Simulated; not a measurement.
# NaMgI3 (built on the sites of a database entry of CsMgF3): following an unstable mode, part 2 of 3

Aim: this structure of NaMgI3 (built on the sites of a database entry of CsMgF3) is to be tested for unstable modes, and one is followed downhill.

DFT r2SCAN, scalar-relativistic, plane waves, PAW.

So far, highest frequency on the path or at a solved wavevector (cm⁻¹): step 2 (the dispersion) 228. Also lowest frequency on the path (cm⁻¹): step 2 -76.2.

The structure was built from a prototype and need not be the compound's stable phase.

### 6. Relaxation from the frozen mode

Starting from the lowest point found, all atoms and the cell are let go, so that strain and other modes of the same symmetry can join in.

The input, input.yaml:

```yaml
crystal:
  lattice:
    - [5.7884207145, 0.0, 0.0]
    - [0.0, 5.7884207145, 0.0]
    - [0.0, 0.0, 5.7884207145]
  atoms:
    - { symbol: Na, position: [0.0, 0.1036552161, 0.0] }
    - { symbol: Mg, position: [0.5, 0.5031457212, 0.5] }
    - { symbol: I, position: [0.0, 0.4909773377, 0.5] }
    - { symbol: I, position: [0.5, -0.0013351296, 0.5] }
    - { symbol: I, position: [0.5, 0.4909773377, 0.0] }
kpoints:
  mp_grid: { grid: [4, 4, 4] }
hamiltonian:
  xc: r2scan
scf:
  occupations: { method: fixed }
output:
  forces: true
  stress: true
  eigenvalues: true
  write_density: true
  write_potential: true
  elf: true
  volumetric_format: npy
relax:
  adjacent_minimum: "off"
  f_tol: 0.002
  max_steps: 120
  cell: { stress_tol: 0.03 }
```

The run is started by

```console
$ dft run input.yaml --threads 8 --pin off --max-ram 14336MiB --backend cpu --events-out ev --progress --plain --runs-dir out
```

Numbers of over 12 decimals in the logs are rounded to 6 here.

Log:

```text
[...]
Crystal: 5 atoms, lattice volume = 193.946 Å³
Basis set: ecut = 500 eV, 4945 PW (Γ), exchange–correlation on 180×180×180 points (64 copies of the dense FFT grid, shifted against one another)
Bands: 42, of which v1, the nominal top of the filled ones, is band 35 counted from 1 (34 counted from 0)
Symmetry: 8 space group operations
[...]
k-points: 18 of 64 (time reversal used)
[...]
SCF iter   1: F=—  HF=-26004.704044 eV  |F-HF|=—  |Δ(HF+E_count)|=         —  Δρ=4.30e-3  dr2=2.35e-2  dr2_τ=2.36e-3  ethr=1.77e-3  ⟨swp⟩=6.1  Hψ=2569  notcnv=0  defer=82
[...]
SCF iter   6: F=-26004.734522 eV  HF=-26004.734522 eV  |F-HF|=4.79e-8  |Δ(HF+E_count)|=   6.44e-7  Δρ=4.88e-6  dr2=7.22e-8  dr2_τ=1.39e-9  ethr=1.43e-10  ⟨swp⟩=19.7  Hψ=7150  notcnv=0
SCF 1 converged in 6 iterations: F = -26004.734522 eV  dr2 = 7.22e-8
[...]
relax step   1: F+E_penalty+E_count = -26004.73452231 eV  Δ(F+E_penalty+E_count) = +0.000e0 eV  max|allowed force component| = 2.149e-1 eV/Å  Δτ_max = 0.0000 Å  P = +0.117 GPa  Ω = 193.946 Å³  (6 SCF iters, dr2 threshold 1.00e-7 eV, accepted)
Crystal: 5 atoms, lattice volume = 195.381 Å³
[...]
iter 1 solved again at ethr=2.23e-5 eV; its pass at ethr=3.10e-3 eV (dr2=1.56e-2 eV) is discarded
[...]
SCF iter   6: F=-26004.754061 eV  HF=-26004.754061 eV  |F-HF|=1.95e-7  |Δ(HF+E_count)|=   7.96e-7  Δρ=1.29e-5  dr2=1.90e-7  dr2_τ=1.61e-8  ethr=7.14e-10  ⟨swp⟩=18.6  Hψ=6862  notcnv=0
SCF 2 converged in 6 iterations: F = -26004.754061 eV  dr2 = 1.90e-7
relax step   2: F+E_penalty+E_count = -26004.75406089 eV  Δ(F+E_penalty+E_count) = -1.954e-2 eV  max|allowed force component| = 2.255e-1 eV/Å  Δτ_max = 0.0647 Å  P = -0.004 GPa  Ω = 195.381 Å³  energy of the carried Pulay correction = -1.657e-4 eV  (6 SCF iters, dr2 threshold 5.00e-7 eV, accepted)
Crystal: 5 atoms, lattice volume = 198.153 Å³
Basis set: ecut = 500 eV, 4985 PW (Γ), exchange–correlation on 180×180×180 points (64 copies of the dense FFT grid, shifted against one another)
[...]
SCF iter   6: F=-26004.808016 eV  HF=-26004.808015 eV  |F-HF|=1.17e-6  |Δ(HF+E_count)|=   8.04e-6  Δρ=1.53e-5  dr2=3.84e-7  dr2_τ=3.81e-8  ethr=7.14e-10  ⟨swp⟩=19.8  Hψ=7032  notcnv=0
SCF 3 converged in 6 iterations: F = -26004.808016 eV  dr2 = 3.84e-7
  Residual-converged pass: ⟨swp⟩=1.0  Hψ=828  notcnv=0  max |occ|·‖R‖ = 6.9e-9 eV (tolerance 1.0e-8 eV)  dr2=3.84e-7  dr2_τ=3.81e-8  dr2_onsite=5.33e-8  max |Δocc| = 0.0e0
relax step   3: F+E_penalty+E_count = -26004.80801593 eV  Δ(F+E_penalty+E_count) = -5.396e-2 eV  max|allowed force component| = 2.088e-1 eV/Å  Δτ_max = 0.1901 Å  P = -0.151 GPa  Ω = 198.153 Å³  energy of the carried Pulay correction = -4.826e-4 eV  (6 SCF iters, dr2 threshold 5.00e-7 eV, accepted)
[... from here on, the SCF cycles and remarks between the steps are left out ...]
relax step   4: F+E_penalty+E_count = -26004.85152330 eV  Δ(F+E_penalty+E_count) = -4.351e-2 eV  max|allowed force component| = 1.238e-1 eV/Å  Δτ_max = 0.1934 Å  P = -0.016 GPa  Ω = 198.822 Å³  energy of the carried Pulay correction = -5.582e-4 eV  (6 SCF iters, dr2 threshold 5.00e-7 eV, accepted)
relax step   5: F+E_penalty+E_count = -26004.87036304 eV  Δ(F+E_penalty+E_count) = -1.884e-2 eV  max|allowed force component| = 3.376e-2 eV/Å  Δτ_max = 0.1938 Å  P = +0.097 GPa  Ω = 200.338 Å³  energy of the carried Pulay correction = -7.291e-4 eV  (6 SCF iters, dr2 threshold 5.00e-7 eV, accepted)
relax step   6: F+E_penalty+E_count = -26004.87158117 eV  Δ(F+E_penalty+E_count) = -1.218e-3 eV  max|allowed force component| = 1.100e-2 eV/Å  Δτ_max = 0.0331 Å  P = +0.013 GPa  Ω = 201.634 Å³  energy of the carried Pulay correction = -8.740e-4 eV  (6 SCF iters, dr2 threshold 8.47e-8 eV, accepted)
relax step   7: F+E_penalty+E_count = -26004.87214654 eV  Δ(F+E_penalty+E_count) = -5.654e-4 eV  max|allowed force component| = 1.044e-2 eV/Å  Δτ_max = 0.0122 Å  P = +0.012 GPa  Ω = 201.776 Å³  energy of the carried Pulay correction = -8.898e-4 eV  (6 SCF iters, dr2 threshold 2.89e-8 eV, accepted)
relax step   8: F+E_penalty+E_count = -26004.87233482 eV  Δ(F+E_penalty+E_count) = -1.883e-4 eV  max|allowed force component| = 6.429e-3 eV/Å  Δτ_max = 0.0151 Å  P = +0.002 GPa  Ω = 201.794 Å³  energy of the carried Pulay correction = -8.919e-4 eV  (6 SCF iters, dr2 threshold 6.81e-9 eV, accepted)
relax step   9: F+E_penalty+E_count = -26004.87232505 eV  Δ(F+E_penalty+E_count) = +9.774e-6 eV  max|allowed force component| = 5.247e-3 eV/Å  Δτ_max = 0.0406 Å  P = +0.021 GPa  Ω = 201.564 Å³  energy of the carried Pulay correction = -8.662e-4 eV  (7 SCF iters, dr2 threshold 2.58e-9 eV, rejected (line search))
relax step  10: F+E_penalty+E_count = -26004.87242271 eV  Δ(F+E_penalty+E_count) = -8.788e-5 eV  max|allowed force component| = 1.663e-3 eV/Å  Δτ_max = 0.0140 Å  P = -0.005 GPa  Ω = 201.843 Å³  energy of the carried Pulay correction = -8.972e-4 eV  (9 SCF iters, accepted)
relax step  11: F+E_penalty+E_count = -26004.87240832 eV  Δ(F+E_penalty+E_count) = +1.439e-5 eV  max|allowed force component| = 1.464e-2 eV/Å  Δτ_max = 0.0123 Å  P = +0.012 GPa  Ω = 201.627 Å³  energy of the carried Pulay correction = -8.732e-4 eV  (8 SCF iters, rejected (line search))
relax step  12: F+E_penalty+E_count = -26004.87244395 eV  Δ(F+E_penalty+E_count) = -2.124e-5 eV  max|allowed force component| = 5.031e-3 eV/Å  Δτ_max = 0.0061 Å  P = +0.002 GPa  Ω = 201.740 Å³  energy of the carried Pulay correction = -8.858e-4 eV  (9 SCF iters, accepted)
relax step  13: F+E_penalty+E_count = -26004.87244339 eV  Δ(F+E_penalty+E_count) = +5.569e-7 eV  max|allowed force component| = 3.024e-4 eV/Å  Δτ_max = 0.0017 Å  P = +0.000 GPa  Ω = 201.786 Å³  energy of the carried Pulay correction = -8.909e-4 eV  (5 SCF iters, dr2 threshold 1.58e-9 eV, accepted)
[...]
SCF iter   8: F=-26004.873371 eV  HF=-26004.873371 eV  |F-HF|=5.09e-11  |Δ(HF+E_count)|=  5.68e-10  Δρ=4.65e-8  dr2=1.16e-11  dr2_τ=9.69e-14  ethr=1.00e-12  ⟨swp⟩=16.6  Hψ=5616  notcnv=0
SCF 14 converged in 8 iterations: F = -26004.873371 eV  dr2 = 1.16e-11
relax step  14: F+E_penalty+E_count = -26004.87337141 eV  Δ(F+E_penalty+E_count) = -9.280e-4 eV  max|allowed force component| = 3.200e-4 eV/Å  Δτ_max = 0.0000 Å  P = +0.002 GPa  Ω = 201.786 Å³  stress off target by 2.71e-3 GPa  SCF on the basis re-selected at this cell (its energy is not comparable with the rows above)  (8 SCF iters)
basis re-selected at this cell: Δ(F+E_penalty+E_count) = -9.280e-4 eV, ΔP = +0.002 GPa vs the last step (what re-selecting the basis moved, of the pressure what is left beyond the Pulay correction that the steps carried, after the strain that the cell walked since its last selection, with what the two solves' SCF thresholds leave and, on support functions, any second-order correction that the steps lacked; it is no m [...]
SCF converged after 8 iterations
Free energy (F): -26004.873371 eV
[...]
Internal energy: -26004.873371 eV  (E = F + TS)
E sigma→0 (E₀):  -26004.873371 eV
Fermi energy:    2.927860 eV
[...]
--- Forces (eV/Å), atoms counted from 1 ---
  atom   1  Na    -0.00000000     0.00037003     0.00000000
  atom   2  Mg    -0.00000000    -0.00000176     0.00000000
  atom   3  I      0.00000000    -0.00004028     0.00000000
  atom   4  I      0.00000000    -0.00003775     0.00000000
  atom   5  I     -0.00000000    -0.00004028     0.00000000
  max |Σ_I F_I| component: 2.50e-4 eV/Å
--- Stress (GPa, compression-positive) ---
        0.002706       0.000000       0.000000
        0.000000       0.001770       0.000000
        0.000000       0.000000       0.002706
  P = ⅓ Tr σ = 0.0024 GPa (0.024 kbar)
--- Band table (eV; the first three rows and the last of 18) ---
  k-point 0: bands = [... 31 lower, 1.8646, 2.2307, 2.4271, 2.4271, 4.5991, 6.5027, 8.5630, 8.6912, ... 3 higher]
  k-point 1: bands = [... 31 lower, 1.6912, 2.0895, 2.1405, 2.4280, 5.4250, 7.1647, 9.0500, 9.1080, ... 3 higher]
  k-point 2: bands = [... 31 lower, 1.4326, 1.9123, 2.1148, 2.4333, 6.6583, 7.7675, 8.6313, 9.2612, ... 3 higher]
  k-point 17: bands = [... 31 lower, 1.8290, 2.3352, 2.9279, 2.9279, 6.8162, 7.7584, 7.7584, 7.9778, ... 3 higher]
--- Relaxed structure (13 steps of the walk, 11 accepted, 1 SCFs on fresh bases) ---
  F+E_penalty+E_count = -26004.87337141 eV   max|allowed force component| = 3.200e-4 eV/Å   (the final SCF, on the basis selected at the relaxed cell)
  cell:  # Å, volume = 201.7859 Å³
    - [5.882239, 0, 0.0]
    - [0, 5.831839, 0.0]
    - [0.0, 0.0, 5.882239]
  atoms:
    - { symbol: Na, position: [0, 0.224318, 0.0] }
    - { symbol: Mg, position: [0.500000, 0.483261, 0.500000] }
    - { symbol: I, position: [0, 0.454924, 0.500000] }
    - { symbol: I, position: [0.500000, -0.030007, 0.500000] }
    - { symbol: I, position: [0.500000, 0.454924, 0.0] }
```

Run time: 62 s. Hardware: 8 threads of Arm Neoverse V2, shared host; peak memory 1.1 GiB; 7.6 min of CPU time.

Relaxation path:

| step | energy less that of the first step (eV) | largest force component (eV/Å) | pressure (GPa) | volume (Å³) |
| --- | --- | --- | --- | --- |
| 1 | 0.0000 | 0.2149 | 0.12 | 193.95 |
| 2 | -0.0195 | 0.2255 | 0.00 | 195.38 |
| 3 | -0.0735 | 0.2088 | -0.15 | 198.15 |
| 4 | -0.1170 | 0.1238 | -0.02 | 198.82 |
| 5 | -0.1358 | 0.0338 | 0.10 | 200.34 |
| 6 | -0.1371 | 0.0110 | 0.01 | 201.63 |
| 7 | -0.1376 | 0.0104 | 0.01 | 201.78 |
| 8 | -0.1378 | 0.0064 | 0.00 | 201.79 |
| 9 | -0.1378 | 0.0052 | 0.02 | 201.56 |
| 10 | -0.1379 | 0.0017 | -0.01 | 201.84 |
| 11 | -0.1379 | 0.0146 | 0.01 | 201.63 |
| 12 | -0.1379 | 0.0050 | 0.00 | 201.74 |
| 13 | -0.1379 | 0.0003 | 0.00 | 201.79 |
| 14* | -0.1388 | 0.0003 | 0.00 | 201.79 |

Relaxation steps marked * repeat the geometry before them on a plane-wave basis chosen anew for their cell, so energy and pressure can jump there. Relaxation steps 9, 11 were tried and not accepted.

The run keeps the 8 symmetry operations that it works with, so distortions that break them were not tested.

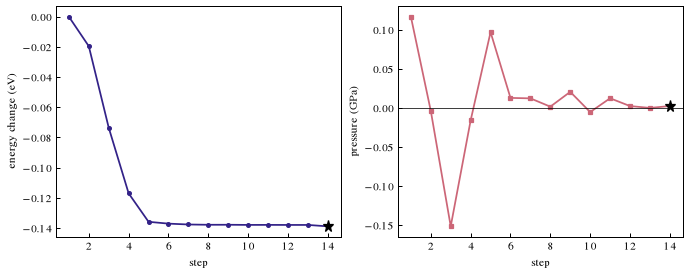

Energy and pressure along the relaxation. Stars mark steps on a basis chosen anew.

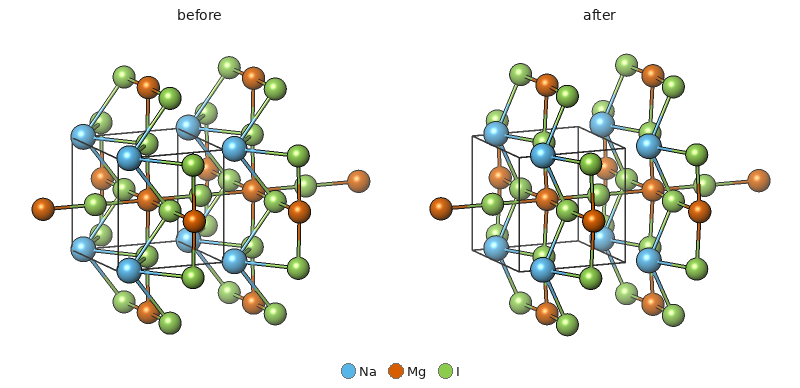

The structure before and after the relaxation, drawn at the same scale.

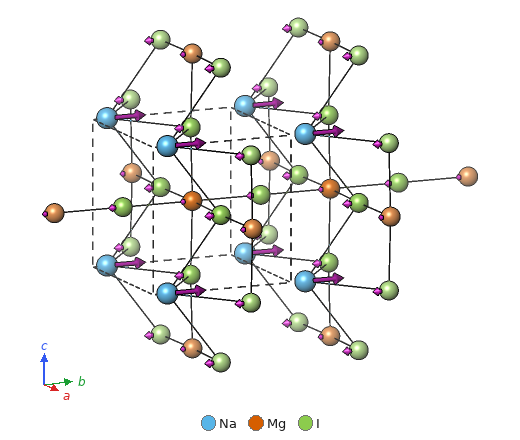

Displacements in the relaxation, exaggerated, measured against the changing cell; the longest in the cell stands for 0.70 Å. 1×2×1 cells are drawn. Some periodic images of atoms are drawn too.

| conventional cell, symmetrised | before | after | change |
| --- | --- | --- | --- |
| a (Å) | 5.788 | 5.882 | +1.6 % |
| b (Å) | 5.788 | 5.882 | +1.6 % |
| c (Å) | 5.788 | 5.832 | +0.8 % |
| volume (Å³/atom) | 38.79 | 40.36 | +4.0 % |

The atoms that moved most (Å, as changes of fractional coordinates times the final cell):

| atom | dx | dy | dz | length |
| --- | --- | --- | --- | --- |
| Na1 | 0.000 | 0.704 | 0.000 | 0.704 |
| I3 | 0.000 | -0.210 | 0.000 | 0.210 |
| I5 | 0.000 | -0.210 | 0.000 | 0.210 |
| I4 | 0.000 | -0.167 | 0.000 | 0.167 |
| Mg2 | 0.000 | -0.116 | 0.000 | 0.116 |

The relaxed structure:

```xyz
5
Lattice="5.8822 0.0000 0.0000 0.0000 5.8318 0.0000 0.0000 0.0000 5.8822" Properties=species:S:1:pos:R:3 pbc="T T T"
Na    0.0000    1.3082    0.0000
Mg    2.9411    2.8183    2.9411
I     0.0000    2.6530    2.9411
I     2.9411   -0.1750    2.9411
I     2.9411    2.6530    0.0000
```

Numbers from this step:

```
pressure          : 0.002394 GPa
gap on the k-mesh : 1.671 eV
volume per atom   : 40.36 Å³
```

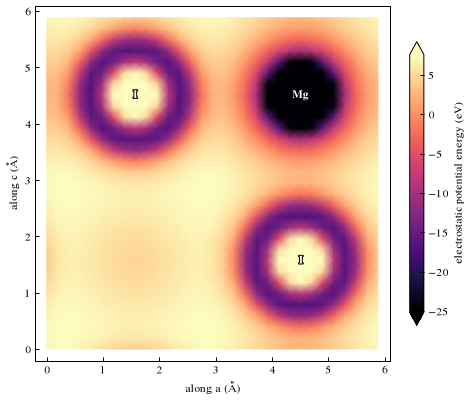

Electrostatic potential energy in the ac plane at fractional y = 0.455, with atoms of Mg and I within 0.2 Å of it. With pseudopotentials it is smooth inside the atoms' cores, unlike the true potential. The map starts off the cell's origin, so that atoms lie inside it.

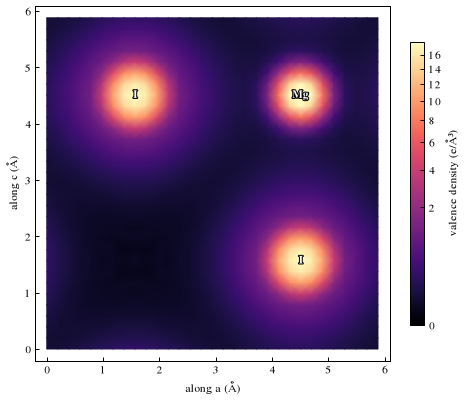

Valence density in the ac plane at fractional y = 0.455, with atoms of Mg and I within 0.2 Å of it. It is the smooth field of the valence electrons, not physical close to the nuclei. The map starts off the cell's origin, so that atoms lie inside it. The colour scale is stretched toward low values.

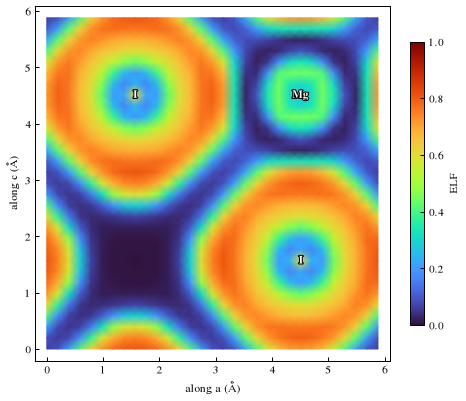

ELF in the ac plane at fractional y = 0.455, with atoms of Mg and I within 0.2 Å of it. It is the smooth field of the valence electrons, not physical close to the nuclei. The map starts off the cell's origin, so that atoms lie inside it.

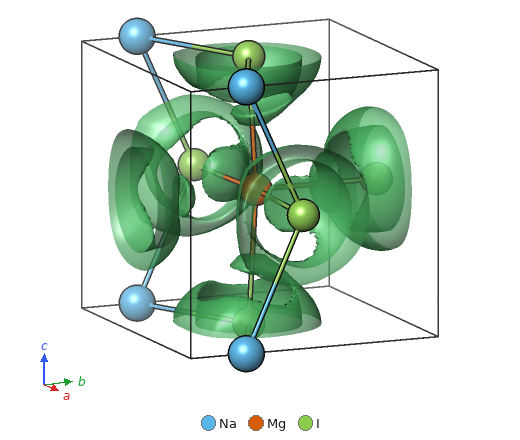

Surface of ELF = 0.76.

The distorted start has space group P4mm; the relaxation ends in P4mm.

### 7. The new phase in its own primitive cell

The relaxed structure is symmetrised, reduced to its primitive cell and relaxed tightly, as its phonons need.

The input, input.yaml:

```yaml
crystal:
  lattice:
    - [5.8822385516, 0.0, 0.0]
    - [0.0, 5.8822385516, 0.0]
    - [0.0, 0.0, 5.8318389526]
  atoms:
    - { symbol: Na, position: [0.0, 0.0, 0.7756818944] }
    - { symbol: Mg, position: [0.5, 0.5, 0.516738652] }
    - { symbol: I, position: [0.0, 0.5, 0.5450758164] }
    - { symbol: I, position: [0.5, 0.5, 0.0300073377] }
    - { symbol: I, position: [0.5, 0.0, 0.5450758164] }
kpoints:
  mp_grid: { grid: [4, 4, 4] }
hamiltonian:
  xc: r2scan
scf:
  occupations: { method: fixed }
output:
  forces: true
  stress: true
  eigenvalues: true
relax:
  adjacent_minimum: "off"
  f_tol: 0.001
  max_steps: 60
  cell: { stress_tol: 0.01 }
```

Log:

```text
[...]
Crystal: 5 atoms, lattice volume = 201.786 Å³
Basis set: ecut = 500 eV, 5113 PW (Γ), exchange–correlation on 180×180×180 points (64 copies of the dense FFT grid, shifted against one another)
Bands: 42, of which v1, the nominal top of the filled ones, is band 35 counted from 1 (34 counted from 0)
Symmetry: 8 space group operations
[...]
cell:  # Å, volume = 201.7859 Å³
    - [5.8822385516, 0.0, 0.0]
    - [0.0, 5.8822385516, 0.0]
    - [0.0, 0.0, 5.8318389526]
  atoms:
    - { symbol: Na, position: [0.0, 0.0, 0.7756818944] }
    - { symbol: Mg, position: [0.5, 0.5, 0.516738652] }
    - { symbol: I, position: [0.0, 0.5, 0.5450758164] }
    - { symbol: I, position: [0.5, 0.5, 0.0300073377] }
    - { symbol: I, position: [0.5, 0.0, 0.5450758164] }
[key lines of the parts left out:]
SCF converged after 6 iterations
Free energy (F): -26004.873371 eV
Fermi energy:    2.927858 eV
P = ⅓ Tr σ = 0.0024 GPa (0.024 kbar)
```

Run time: 9.2 s. Hardware: 8 threads; peak memory 1.1 GiB.

Little changed from the start: no atom moved by 0.005 Å and no cell edge by 0.1 %.

Numbers from this step:

- direct gap on mesh: 2.172 eV

The largest force component left is 0.37 meV/Å and the pressure is 0.002 GPa, within the tolerances set. The cell now holds 40.36 Å³/atom.

[end of part 2 of 3]

[Logs are printed without paths, hosts, clocks, repeated set-up lines and the standing remarks that a program may print on its own settings, such as how far it seeks lower states.]

[Hosts, paths, dates, database ids (printed as entryN), source tags and the programs' standing remarks are cut or masked in the printed files.]
